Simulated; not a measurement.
**CH$_{6}$OZn: molecular dynamics (part 1 of 3)**

The run: molecular dynamics of CH$_{6}$OZn. Method and program: UKS PBE0-D4/def2-SVP.

It belongs to a series of runs on one base structure; here: dynamics from the highest image of the converged band.

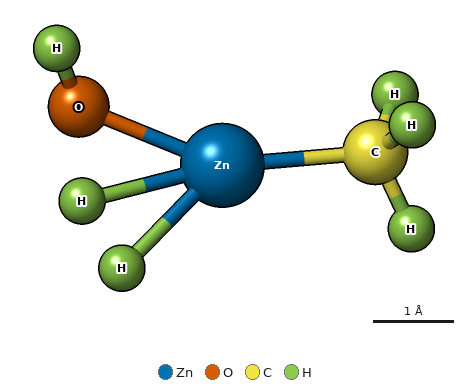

The input geometry (ball-and-stick view, seen at a tilt). Sticks mark near contacts. Bond lengths as drawn: C–H 1.10 Å, C–Zn 1.95 Å, H–O 0.97 Å, H–Zn 1.87 to 1.91 Å and O–Zn 1.96 Å.

## Summary

```tsv
quantity	value
outcome	finished
mean temperature over the second half	802 K
trajectory	200 steps, 100 fs
ensemble	nve
temperature in the input	300.0 K
time step	0.5 fs
potential energy (last step)	−51581.1330 eV
mean-field energy (last step)	−51581.0482 eV
largest force (length of the vector) (last step)	1.218 eV/Å
hardware	2 threads of AMD EPYC (Zen 5), 16 GiB of memory available, shared host
wall time	3.9 min (CPU time 7.5 min)
peak memory	0.27 GiB
```

## Notes

So short a trajectory is not equilibrated.

## Input
```yaml
crystal:
  periodic: [false, false, false]
  atoms:
    - { symbol: Zn, position_ang: [-0.172149, -0.036972, -0.192984] }
    - { symbol: O, position_ang: [-0.340339, 1.090776, -1.784084] }
    - { symbol: C, position_ang: [0.878798, -0.822467, 1.244368] }
    - { symbol: H, position_ang: [-1.471105, 0.639672, -1.357163] }
    - { symbol: H, position_ang: [-1.993976, 0.023812, -0.765125] }
    - { symbol: H, position_ang: [-0.174206, 2.041325, -1.756256] }
    - { symbol: H, position_ang: [1.92398, -0.972153, 0.932182] }
    - { symbol: H, position_ang: [0.880904, -0.166857, 2.129718] }
    - { symbol: H, position_ang: [0.468193, -1.797338, 1.549342] }
magnetization:
  spin_polarized: true
basis:
  gaussian: { orbitals: def2-SVP }
hamiltonian:
  xc: pbe0
  dispersion: d4
md:
  timestep: 0.5
  n_steps: 200
  ensemble: nve
  temperature: 300.0
  initial_velocities: maxwell_boltzmann
  seed: 4107
```

Launch command:
```bash
dft run input.yaml --threads 2 --pin off --max-ram 3072MiB --backend cpu --events-out ev --progress --plain --runs-dir out
```

## Output
```
Engine: dft, x86_64-unknown-linux-gnu
Functional definition: PBE0
  parameter a = 0.25
  parameter kappa = 0.804
  parameter beta = 0.06672455060314922
  exchange = (1 - a)*pbe_x(kappa = kappa, mu = beta*pi^2/3) + a*exact_x
  correlation = pbe_c(beta = beta)
947 factors; integrals over basis functions are off by at most 3.5e-4 eV
mean field evaluation 1: about -51571.1099 eV, gradient 4.9e1 eV
mean field evaluation 2: about -51557.4770 eV, gradient 7.6e1 eV
mean field evaluation 4: about -51580.5353 eV, gradient 3.9e0 eV
mean field evaluation 8: about -51580.6663 eV, gradient 5.6e-2 eV
mean field -51580.66633970 eV, -1895.5545253525 hartree, gradient 3.9e-5 eV, S^2 0.000000; 0 other end points of the search recorded, 0 dependent functions left out
the calculation of the forces begins
reference -51580.66637215 eV, -1895.5545265452 hartree; 25, 25 occupied and 64, 64 virtual orbitals, 947 factors
md step     0: t =     0.00 fs  T =   300.0 K  F+E_penalty+E_count = -51580.76608783 eV  E_kin = 0.271446 eV  conserved = -51580.49464184 eV  (27 SCF iters)
these checks for a lower state are left out or cut short: starts, cluster_reference, orbital_swaps, neighbouring_geometries, increment
947 factors; integrals over basis functions are off by at most 3.6e-4 eV
mean field evaluation 16: about -51580.5935 eV, gradient 5.8e-1 eV
mean field -51580.66017782 eV, -1895.5542989077 hartree, gradient 2.5e-5 eV, S^2 0.000000; 0 other end points of the search recorded, 0 dependent functions left out
the calculation of the forces begins
reference -51580.66021023 eV, -1895.5543000987 hartree; 25, 25 occupied and 64, 64 virtual orbitals, 947 factors
md step     1: t =     0.50 fs  T =   293.4 K  F+E_penalty+E_count = -51580.76004745 eV  E_kin = 0.265500 eV  conserved = -51580.49454710 eV  (26 SCF iters)
[... from here on the SCF iterations and repeated set-up lines of each step are left out, up to the last step ...]
md step     2: t =     1.00 fs  T =   275.8 K  F+E_penalty+E_count = -51580.74382600 eV  E_kin = 0.249510 eV  conserved = -51580.49431598 eV  (26 SCF iters)
md step     3: t =     1.50 fs  T =   250.8 K  F+E_penalty+E_count = -51580.72096538 eV  E_kin = 0.226947 eV  conserved = -51580.49401851 eV  (26 SCF iters)
md step     4: t =     2.00 fs  T =   223.6 K  F+E_penalty+E_count = -51580.69603758 eV  E_kin = 0.202285 eV  conserved = -51580.49375240 eV  (26 SCF iters)
md step     5: t =     2.50 fs  T =   198.4 K  F+E_penalty+E_count = -51580.67314466 eV  E_kin = 0.179544 eV  conserved = -51580.49360103 eV  (26 SCF iters)
md step     6: t =     3.00 fs  T =   178.0 K  F+E_penalty+E_count = -51580.65464636 eV  E_kin = 0.161054 eV  conserved = -51580.49359214 eV  (27 SCF iters)
md step     7: t =     3.50 fs  T =   162.5 K  F+E_penalty+E_count = -51580.64072329 eV  E_kin = 0.147036 eV  conserved = -51580.49368771 eV  (27 SCF iters)
md step     8: t =     4.00 fs  T =   150.4 K  F+E_penalty+E_count = -51580.62993640 eV  E_kin = 0.136126 eV  conserved = -51580.49381011 eV  (26 SCF iters)
md step     9: t =     4.50 fs  T =   139.8 K  F+E_penalty+E_count = -51580.62039734 eV  E_kin = 0.126512 eV  conserved = -51580.49388573 eV  (27 SCF iters)
md step    10: t =     5.00 fs  T =   129.3 K  F+E_penalty+E_count = -51580.61089793 eV  E_kin = 0.117020 eV  conserved = -51580.49387796 eV  (26 SCF iters)
md step    11: t =     5.50 fs  T =   119.0 K  F+E_penalty+E_count = -51580.60149697 eV  E_kin = 0.107703 eV  conserved = -51580.49379411 eV  (25 SCF iters)
md step    12: t =     6.00 fs  T =   110.3 K  F+E_penalty+E_count = -51580.59343848 eV  E_kin = 0.099767 eV  conserved = -51580.49367150 eV  (27 SCF iters)
md step    13: t =     6.50 fs  T =   105.0 K  F+E_penalty+E_count = -51580.58859264 eV  E_kin = 0.095036 eV  conserved = -51580.49355691 eV  (26 SCF iters)
md step    14: t =     7.00 fs  T =   105.3 K  F+E_penalty+E_count = -51580.58873152 eV  E_kin = 0.095242 eV  conserved = -51580.49348953 eV  (26 SCF iters)
md step    15: t =     7.50 fs  T =   112.1 K  F+E_penalty+E_count = -51580.59490694 eV  E_kin = 0.101415 eV  conserved = -51580.49349208 eV  (26 SCF iters)
md step    16: t =     8.00 fs  T =   125.5 K  F+E_penalty+E_count = -51580.60708127 eV  E_kin = 0.113513 eV  conserved = -51580.49356824 eV  (26 SCF iters)
md step    17: t =     8.50 fs  T =   144.1 K  F+E_penalty+E_count = -51580.62405462 eV  E_kin = 0.130348 eV  conserved = -51580.49370668 eV  (27 SCF iters)
md step    18: t =     9.00 fs  T =   165.5 K  F+E_penalty+E_count = -51580.64364978 eV  E_kin = 0.149767 eV  conserved = -51580.49388313 eV  (26 SCF iters)
md step    19: t =     9.50 fs  T =   186.8 K  F+E_penalty+E_count = -51580.66309647 eV  E_kin = 0.169030 eV  conserved = -51580.49406630 eV  (27 SCF iters)
md step    20: t =    10.00 fs  T =   204.8 K  F+E_penalty+E_count = -51580.67953841 eV  E_kin = 0.185319 eV  conserved = -51580.49421980 eV  (28 SCF iters)
md step    21: t =    10.50 fs  T =   216.9 K  F+E_penalty+E_count = -51580.69060795 eV  E_kin = 0.196300 eV  conserved = -51580.49430805 eV  (27 SCF iters)
md step    22: t =    11.00 fs  T =   221.8 K  F+E_penalty+E_count = -51580.69498583 eV  E_kin = 0.200683 eV  conserved = -51580.49430319 eV  (26 SCF iters)
md step    23: t =    11.50 fs  T =   219.5 K  F+E_penalty+E_count = -51580.69282130 eV  E_kin = 0.198623 eV  conserved = -51580.49419786 eV  (26 SCF iters)
md step    24: t =    12.00 fs  T =   212.0 K  F+E_penalty+E_count = -51580.68582338 eV  E_kin = 0.191807 eV  conserved = -51580.49401655 eV  (26 SCF iters)
md step    25: t =    12.50 fs  T =   202.3 K  F+E_penalty+E_count = -51580.67686453 eV  E_kin = 0.183050 eV  conserved = -51580.49381460 eV  (26 SCF iters)
md step    26: t =    13.00 fs  T =   193.9 K  F+E_penalty+E_count = -51580.66912691 eV  E_kin = 0.175469 eV  conserved = -51580.49365773 eV  (27 SCF iters)
md step    27: t =    13.50 fs  T =   189.6 K  F+E_penalty+E_count = -51580.66510525 eV  E_kin = 0.171515 eV  conserved = -51580.49359010 eV  (32 SCF iters)
md step    28: t =    14.00 fs  T =   190.5 K  F+E_penalty+E_count = -51580.66593663 eV  E_kin = 0.172324 eV  conserved = -51580.49361238 eV  (31 SCF iters)
md step    29: t =    14.50 fs  T =   196.4 K  F+E_penalty+E_count = -51580.67138024 eV  E_kin = 0.177694 eV  conserved = -51580.49368585 eV  (31 SCF iters)
md step    30: t =    15.00 fs  T =   206.3 K  F+E_penalty+E_count = -51580.68039213 eV  E_kin = 0.186634 eV  conserved = -51580.49375817 eV  (31 SCF iters)
md step    31: t =    15.50 fs  T =   219.0 K  F+E_penalty+E_count = -51580.69192040 eV  E_kin = 0.198129 eV  conserved = -51580.49379134 eV  (32 SCF iters)
md step    32: t =    16.00 fs  T =   234.0 K  F+E_penalty+E_count = -51580.70550273 eV  E_kin = 0.211727 eV  conserved = -51580.49377552 eV  (32 SCF iters)
md step    33: t =    16.50 fs  T =   251.7 K  F+E_penalty+E_count = -51580.72144708 eV  E_kin = 0.227721 eV  conserved = -51580.49372585 eV  (32 SCF iters)
md step    34: t =    17.00 fs  T =   272.9 K  F+E_penalty+E_count = -51580.74062454 eV  E_kin = 0.246954 eV  conserved = -51580.49367050 eV  (32 SCF iters)
md step    35: t =    17.50 fs  T =   298.9 K  F+E_penalty+E_count = -51580.76404531 eV  E_kin = 0.270407 eV  conserved = -51580.49363841 eV  (32 SCF iters)
md step    36: t =    18.00 fs  T =   330.2 K  F+E_penalty+E_count = -51580.79240425 eV  E_kin = 0.298754 eV  conserved = -51580.49365040 eV  (31 SCF iters)
md step    37: t =    18.50 fs  T =   366.9 K  F+E_penalty+E_count = -51580.82573169 eV  E_kin = 0.332016 eV  conserved = -51580.49371530 eV  (31 SCF iters)
md step    38: t =    19.00 fs  T =   408.2 K  F+E_penalty+E_count = -51580.86322210 eV  E_kin = 0.369393 eV  conserved = -51580.49382949 eV  (31 SCF iters, 3 dispersion substeps)
md step    39: t =    19.50 fs  T =   452.3 K  F+E_penalty+E_count = -51580.90325616 eV  E_kin = 0.409276 eV  conserved = -51580.49398006 eV  (29 SCF iters, 3 dispersion substeps)
md step    40: t =    20.00 fs  T =   496.7 K  F+E_penalty+E_count = -51580.94357614 eV  E_kin = 0.449426 eV  conserved = -51580.49415056 eV  (32 SCF iters, 3 dispersion substeps)
md step    41: t =    20.50 fs  T =   538.5 K  F+E_penalty+E_count = -51580.98154695 eV  E_kin = 0.487224 eV  conserved = -51580.49432251 eV  (32 SCF iters, 3 dispersion substeps)
md step    42: t =    21.00 fs  T =   574.7 K  F+E_penalty+E_count = -51581.01447969 eV  E_kin = 0.520009 eV  conserved = -51580.49447094 eV  (32 SCF iters, 3 dispersion substeps)
md step    43: t =    21.50 fs  T =   602.9 K  F+E_penalty+E_count = -51581.04006597 eV  E_kin = 0.545505 eV  conserved = -51580.49456062 eV  (31 SCF iters, 3 dispersion substeps)
md step    44: t =    22.00 fs  T =   621.5 K  F+E_penalty+E_count = -51581.05694596 eV  E_kin = 0.562390 eV  conserved = -51580.49455592 eV  (32 SCF iters, 3 dispersion substeps)
md step    45: t =    22.50 fs  T =   630.9 K  F+E_penalty+E_count = -51581.06524939 eV  E_kin = 0.570806 eV  conserved = -51580.49444333 eV  (32 SCF iters, 3 dispersion substeps)
md step    46: t =    23.00 fs  T =   632.8 K  F+E_penalty+E_count = -51581.06677682 eV  E_kin = 0.572527 eV  conserved = -51580.49425016 eV  (32 SCF iters, 3 dispersion substeps)
md step    47: t =    23.50 fs  T =   630.5 K  F+E_penalty+E_count = -51581.06456734 eV  E_kin = 0.570529 eV  conserved = -51580.49403828 eV  (32 SCF iters, 3 dispersion substeps)
md step    48: t =    24.00 fs  T =   627.8 K  F+E_penalty+E_count = -51581.06195276 eV  E_kin = 0.568078 eV  conserved = -51580.49387497 eV  (32 SCF iters, 3 dispersion substeps)
md step    49: t =    24.50 fs  T =   627.5 K  F+E_penalty+E_count = -51581.06153204 eV  E_kin = 0.567731 eV  conserved = -51580.49380064 eV  (31 SCF iters, 3 dispersion substeps)
md step    50: t =    25.00 fs  T =   630.8 K  F+E_penalty+E_count = -51581.06453881 eV  E_kin = 0.570723 eV  conserved = -51580.49381559 eV  (31 SCF iters, 3 dispersion substeps)
md step    51: t =    25.50 fs  T =   637.6 K  F+E_penalty+E_count = -51581.07080518 eV  E_kin = 0.576914 eV  conserved = -51580.49389079 eV  (32 SCF iters, 3 dispersion substeps)
md step    52: t =    26.00 fs  T =   646.8 K  F+E_penalty+E_count = -51581.07918813 eV  E_kin = 0.585200 eV  conserved = -51580.49398849 eV  (32 SCF iters, 3 dispersion substeps)
md step    53: t =    26.50 fs  T =   656.6 K  F+E_penalty+E_count = -51581.08816221 eV  E_kin = 0.594089 eV  conserved = -51580.49407323 eV  (32 SCF iters, 3 dispersion substeps)
md step    54: t =    27.00 fs  T =   665.6 K  F+E_penalty+E_count = -51581.09636262 eV  E_kin = 0.602241 eV  conserved = -51580.49412212 eV  (32 SCF iters, 3 dispersion substeps)
md step    55: t =    27.50 fs  T =   672.9 K  F+E_penalty+E_count = -51581.10297795 eV  E_kin = 0.608859 eV  conserved = -51580.49411941 eV  (31 SCF iters, 3 dispersion substeps)
md step    56: t =    28.00 fs  T =   678.5 K  F+E_penalty+E_count = -51581.10800548 eV  E_kin = 0.613945 eV  conserved = -51580.49406085 eV  (32 SCF iters, 3 dispersion substeps)
md step    57: t =    28.50 fs  T =   683.4 K  F+E_penalty+E_count = -51581.11230171 eV  E_kin = 0.618337 eV  conserved = -51580.49396451 eV  (32 SCF iters, 3 dispersion substeps)
md step    58: t =    29.00 fs  T =   689.0 K  F+E_penalty+E_count = -51581.11727399 eV  E_kin = 0.623396 eV  conserved = -51580.49387808 eV  (29 SCF iters, 3 dispersion substeps)
md step    59: t =    29.50 fs  T =   696.6 K  F+E_penalty+E_count = -51581.12413307 eV  E_kin = 0.630268 eV  conserved = -51580.49386529 eV  (32 SCF iters, 3 dispersion substeps)
md step    60: t =    30.00 fs  T =   706.2 K  F+E_penalty+E_count = -51581.13295359 eV  E_kin = 0.638992 eV  conserved = -51580.49396194 eV  (30 SCF iters, 3 dispersion substeps)
md step    61: t =    30.50 fs  T =   716.2 K  F+E_penalty+E_count = -51581.14215590 eV  E_kin = 0.648011 eV  conserved = -51580.49414484 eV  (32 SCF iters, 3 dispersion substeps)
md step    62: t =    31.00 fs  T =   723.4 K  F+E_penalty+E_count = -51581.14889490 eV  E_kin = 0.654561 eV  conserved = -51580.49433366 eV  (32 SCF iters, 3 dispersion substeps)
md step    63: t =    31.50 fs  T =   724.8 K  F+E_penalty+E_count = -51581.15026946 eV  E_kin = 0.655830 eV  conserved = -51580.49443965 eV  (32 SCF iters, 3 dispersion substeps)
md step    64: t =    32.00 fs  T =   718.7 K  F+E_penalty+E_count = -51581.14466492 eV  E_kin = 0.650252 eV  conserved = -51580.49441309 eV  (32 SCF iters, 3 dispersion substeps)
md step    65: t =    32.50 fs  T =   705.4 K  F+E_penalty+E_count = -51581.13251805 eV  E_kin = 0.638257 eV  conserved = -51580.49426076 eV  (32 SCF iters, 3 dispersion substeps)
md step    66: t =    33.00 fs  T =   687.6 K  F+E_penalty+E_count = -51581.11621313 eV  E_kin = 0.622177 eV  conserved = -51580.49403648 eV  (32 SCF iters, 3 dispersion substeps)
md step    67: t =    33.50 fs  T =   669.1 K  F+E_penalty+E_count = -51581.09924302 eV  E_kin = 0.605425 eV  conserved = -51580.49381788 eV  (32 SCF iters, 3 dispersion substeps)
md step    68: t =    34.00 fs  T =   653.5 K  F+E_penalty+E_count = -51581.08498899 eV  E_kin = 0.591307 eV  conserved = -51580.49368182 eV  (32 SCF iters, 3 dispersion substeps)
md step    69: t =    34.50 fs  T =   643.1 K  F+E_penalty+E_count = -51581.07552793 eV  E_kin = 0.581851 eV  conserved = -51580.49367703 eV  (32 SCF iters, 3 dispersion substeps)
md step    70: t =    35.00 fs  T =   637.8 K  F+E_penalty+E_count = -51581.07089004 eV  E_kin = 0.577087 eV  conserved = -51580.49380262 eV  (32 SCF iters, 3 dispersion substeps)
md step    71: t =    35.50 fs  T =   635.6 K  F+E_penalty+E_count = -51581.06910185 eV  E_kin = 0.575102 eV  conserved = -51580.49399999 eV  (32 SCF iters, 3 dispersion substeps)
md step    72: t =    36.00 fs  T =   633.2 K  F+E_penalty+E_count = -51581.06710998 eV  E_kin = 0.572939 eV  conserved = -51580.49417106 eV  (32 SCF iters, 3 dispersion substeps)
md step    73: t =    36.50 fs  T =   627.8 K  F+E_penalty+E_count = -51581.06228770 eV  E_kin = 0.568065 eV  conserved = -51580.49422284 eV  (32 SCF iters, 3 dispersion substeps)
md step    74: t =    37.00 fs  T =   618.6 K  F+E_penalty+E_count = -51581.05383712 eV  E_kin = 0.559715 eV  conserved = -51580.49412206 eV  (32 SCF iters, 3 dispersion substeps)
md step    75: t =    37.50 fs  T =   607.1 K  F+E_penalty+E_count = -51581.04326309 eV  E_kin = 0.549335 eV  conserved = -51580.49392815 eV  (32 SCF iters, 3 dispersion substeps)
md step    76: t =    38.00 fs  T =   596.5 K  F+E_penalty+E_count = -51581.03346811 eV  E_kin = 0.539704 eV  conserved = -51580.49376395 eV  (32 SCF iters, 3 dispersion substeps)
md step    77: t =    38.50 fs  T =   589.3 K  F+E_penalty+E_count = -51581.02692685 eV  E_kin = 0.533197 eV  conserved = -51580.49373009 eV  (29 SCF iters, 3 dispersion substeps)
md step    78: t =    39.00 fs  T =   586.2 K  F+E_penalty+E_count = -51581.02420490 eV  E_kin = 0.530376 eV  conserved = -51580.49382931 eV  (32 SCF iters, 3 dispersion substeps)
md step    79: t =    39.50 fs  T =   585.7 K  F+E_penalty+E_count = -51581.02390979 eV  E_kin = 0.529936 eV  conserved = -51580.49397353 eV  (32 SCF iters, 3 dispersion substeps)
md step    80: t =    40.00 fs  T =   585.7 K  F+E_penalty+E_count = -51581.02397436 eV  E_kin = 0.529911 eV  conserved = -51580.49406334 eV  (32 SCF iters, 3 dispersion substeps)
md step    81: t =    40.50 fs  T =   584.7 K  F+E_penalty+E_count = -51581.02313946 eV  E_kin = 0.529084 eV  conserved = -51580.49405519 eV  (32 SCF iters, 3 dispersion substeps)
md step    82: t =    41.00 fs  T =   583.1 K  F+E_penalty+E_count = -51581.02160781 eV  E_kin = 0.527631 eV  conserved = -51580.49397650 eV  (32 SCF iters, 3 dispersion substeps)
md step    83: t =    41.50 fs  T =   582.2 K  F+E_penalty+E_count = -51581.02066677 eV  E_kin = 0.526781 eV  conserved = -51580.49388597 eV  (32 SCF iters, 3 dispersion substeps)
md step    84: t =    42.00 fs  T =   583.5 K  F+E_penalty+E_count = -51581.02179713 eV  E_kin = 0.527962 eV  conserved = -51580.49383519 eV  (32 SCF iters, 3 dispersion substeps)
md step    85: t =    42.50 fs  T =   588.0 K  F+E_penalty+E_count = -51581.02586684 eV  E_kin = 0.532021 eV  conserved = -51580.49384565 eV  (32 SCF iters, 3 dispersion substeps)
md step    86: t =    43.00 fs  T =   595.5 K  F+E_penalty+E_count = -51581.03276543 eV  E_kin = 0.538856 eV  conserved = -51580.49390928 eV  (32 SCF iters, 3 dispersion substeps)
```
